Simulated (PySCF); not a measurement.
C₉H₁₀O₂ (SMILES COc1ccc(C(C)=O)cc1)

The calculation's input:

```
{"job": {"kind": "uv", "xc": "PBE0", "basis": "def2-SVPD", "ip": false}, "charge": 0, "multiplicity": 1}
C      3.842902    -0.258109     0.246286
O      2.734115    -1.074724    -0.015549
C      1.501894    -0.544968     0.045869
C      0.438265    -1.418580    -0.227347
C     -0.867744    -0.959819    -0.188173
C     -1.151762     0.379876     0.122387
C     -2.533360     0.936041     0.178130
C     -3.694574     0.009503    -0.093335
O     -2.721366     2.106671     0.435978
C     -0.082145     1.240297     0.391450
C      1.233472     0.796155     0.357629
H      4.730982    -0.894689     0.147912
H      3.917155     0.573866    -0.475494
H      3.812878     0.157777     1.268363
H      0.672296    -2.456899    -0.468660
H     -1.676931    -1.660200    -0.404723
H     -3.629508    -0.414533    -1.107445
H     -4.627734     0.576689     0.005125
H     -3.700506    -0.833624     0.614627
H     -0.316088     2.280107     0.630488
H      2.042759     1.494277     0.572650
```

Launched as:

```sh
OMP_NUM_THREADS=2 python probes_run.py task.json out
```

Geometry: PBE0-D3(BJ)/def2-SVP.

Computed with PBE0/def2-SVPD, SCF density, gas phase in PySCF.

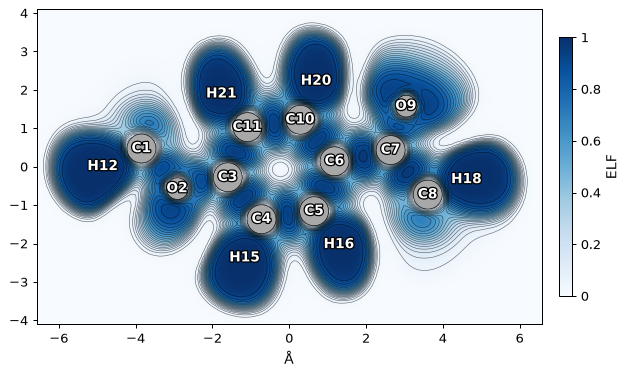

Figure 1. ELF on the plane of atoms O2, C3 and C4. Grey discs cover the atomic cores.

**Read the bonding off the picture.**

Atoms in the plane: C, O and H. C–O (1.21 Å): the ELF peaks at about 0.85 between the atoms (a multiple bond). C–C (1.38 Å): the ELF peaks at about 0.95 between the atoms; a covalent bond. C–H (1.09 Å): the ELF climbs to about 1 towards the hydrogen, as it does in any bond to H: a covalent bond by its length. C–O (1.34 Å): the ELF peaks at about 0.90 between the atoms; a shared but strongly polarised pair. C–O (1.40 Å): the ELF peaks at about 0.90 between the atoms: a shared but strongly polarised pair. The ELF also peaks beside O2 and O9, away from the bonds: lone-pair regions.

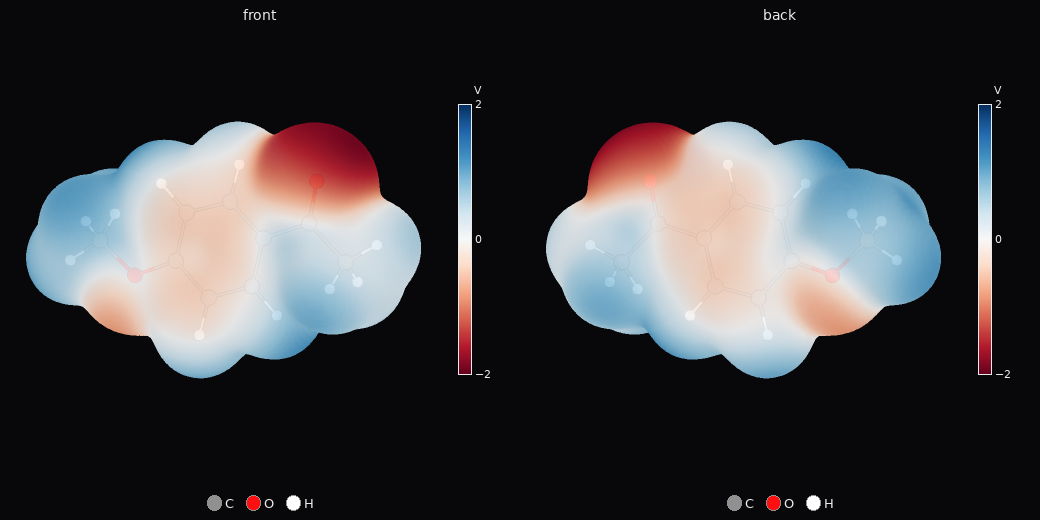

Figure 2. The molecular electrostatic potential painted on the density surface at 0.002 e/bohr³, seen from the front and from behind; red is negative and blue positive.

**Where is the surface potential most negative and most positive?**

The most negative region (about −1.9 V) lies over O9, the most positive (about +1.2 V) over H16 and H21. O9 is a likely acceptor of a hydrogen bond.

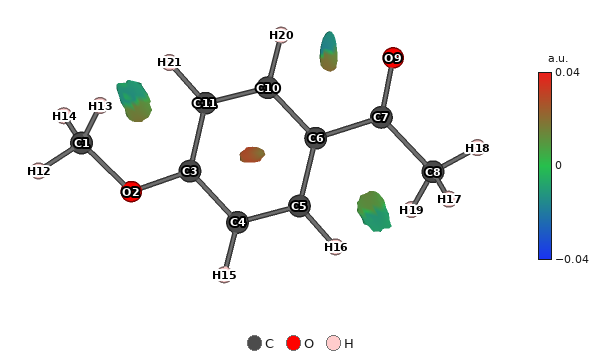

Figure 3. Non-covalent interaction (NCI) plot: the surface where the reduced density gradient is 0.5, for densities under 0.05 a.u., coloured by sign(λ₂)ρ; seen at a tilt.

**Which non-covalent interactions does the plot reveal?**

Between H16 and C5 on one side and C8 and H19 on the other: a weak contact, attractive (blue-green) on one side and crowded (olive to red) on the other; between H20 and C10 on one side and O9 and C7 on the other: a weak contact, attractive (blue-green) on one side and crowded (olive to red) on the other; between H21 and C11 on one side and C1 and H13 on the other: a weak contact, attractive (blue-green) on one side and crowded (olive to red) on the other; inside the ring or cage of C3, C4, C5, C6, C10 and C11: steric crowding (red).

The TDDFT PBE0/def2-SVPD run behind this (21 atoms in its input) took 46 s on 2 threads of Intel Xeon 6975P-C, with a peak memory of 1.8 GiB. The host was shared with other jobs, which can slow a run.
